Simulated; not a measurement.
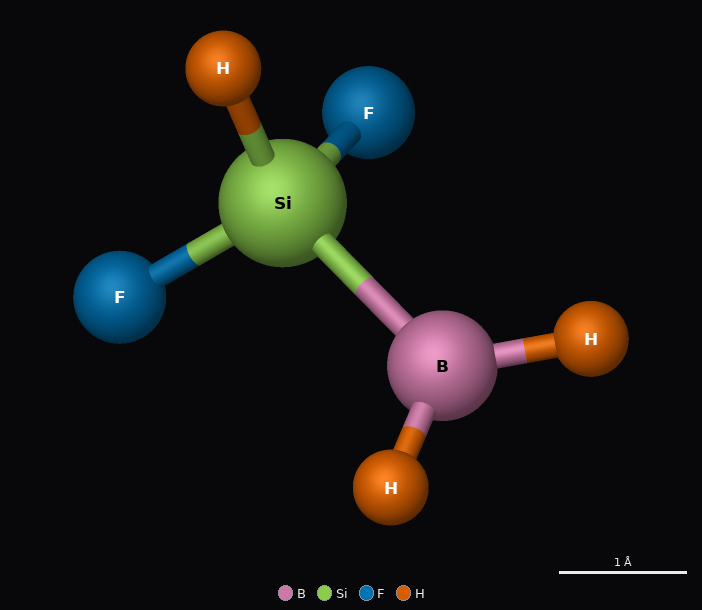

Starting geometry of the run.

Input:

```yaml
crystal:
  periodic: [false, false, false]
  atoms:
    - {symbol: B, position_ang: [-0.751928, 0.944410, -0.083577]}
    - {symbol: Si, position_ang: [0.514445, -0.614527, 0.036582]}
    - {symbol: F, position_ang: [0.604614, -1.179509, 1.524363]}
    - {symbol: F, position_ang: [0.028281, -1.832535, -0.869416]}
    - {symbol: H, position_ang: [-1.346252, 1.175248, -1.093179]}
    - {symbol: H, position_ang: [-0.880946, 1.701275, 0.830942]}
    - {symbol: H, position_ang: [1.892887, -0.262462, -0.391415]}
basis:
  gaussian: {orbitals: def2-SVP}
hamiltonian: {xc: {name: revPBE}, dispersion: d3bjatm}
md: {timestep: 0.5 fs, n_steps: 20, ensemble: nvt_langevin, temperature: 300, initial_velocities: maxwell_boltzmann, friction: 0.01, seed: 154}
```

It was started with:

```sh
dft run in.yaml --threads 2 --pin off --events-out ev --progress --plain --max-ram 4352MiB
```

What the program printed (its end):

```
mean field -14027.02919940 eV, -515.4838152161 hartree, gradient 1.3e-5 eV, S^2 0.000000; 0 other end points of the search recorded, 0 dependent functions left out
the calculation of the forces begins
reference -14027.02923812 eV, -515.4838166392 hartree; 20, 20 occupied and 55, 55 virtual orbitals, 820 factors
md step    19: t =     9.50 fs  T =   158.9 K  F+E_penalty+E_count = -14027.28565861 eV  E_kin = 0.143736 eV  (29 SCF iters)
these checks for a lower state are left out or cut short: starts, cluster_reference, orbital_swaps, neighbouring_geometries, increment
820 factors; their error is unknown
mean field -14027.02480962 eV, -515.4836538947 hartree, gradient 1.2e-5 eV, S^2 0.000000; 0 other end points of the search recorded, 0 dependent functions left out
the calculation of the forces begins
reference -14027.02484828 eV, -515.4836553155 hartree; 20, 20 occupied and 55, 55 virtual orbitals, 820 factors
820 factors; their error is unknown
mean field -14027.02480962 eV, -515.4836538947 hartree, gradient 1.2e-5 eV, S^2 0.000000; 1 other end points of the search recorded, 0 dependent functions left out
the calculation of the forces begins
reference -14027.02484828 eV, -515.4836553155 hartree; 20, 20 occupied and 55, 55 virtual orbitals, 820 factors
md step    20: t =    10.00 fs  T =   149.8 K  F+E_penalty+E_count = -14027.28124644 eV  E_kin = 0.135560 eV  (26 SCF iters)
Total energy: -14027.28128511 eV, -515.4930791949 hartree
Atom 0 at    -0.687722     0.963781    -0.004906 Å, force    -1.036560     0.493898    -0.884055 eV/Å
Atom 1 at     0.499151    -0.593482     0.019137 Å, force     0.998883    -0.800238    -0.759099 eV/Å
Atom 2 at     0.567688    -1.186823     1.543598 Å, force     0.344350    -0.116824     0.127572 eV/Å
Atom 3 at     0.009471    -1.880638    -0.915443 Å, force     0.014650     0.595446     0.369706 eV/Å
Atom 4 at    -1.275656     1.111415    -1.089265 Å, force     0.180314     0.135300     0.445488 eV/Å
Atom 5 at    -0.884475     1.790494     0.860447 Å, force     0.168863    -0.056612     0.053400 eV/Å
Atom 6 at     1.879928    -0.195680    -0.618282 Å, force    -0.670500    -0.250970     0.646988 eV/Å
Dipole moment:    -0.021934     0.387426    -0.046583 e Å
```

The calculation finished and met its thresholds.

Cost: the run behind this (7 atoms in its input) took 20 s (wall time) on 2 threads of Arm Neoverse V1. The host was shared with other jobs. The program was a development build.
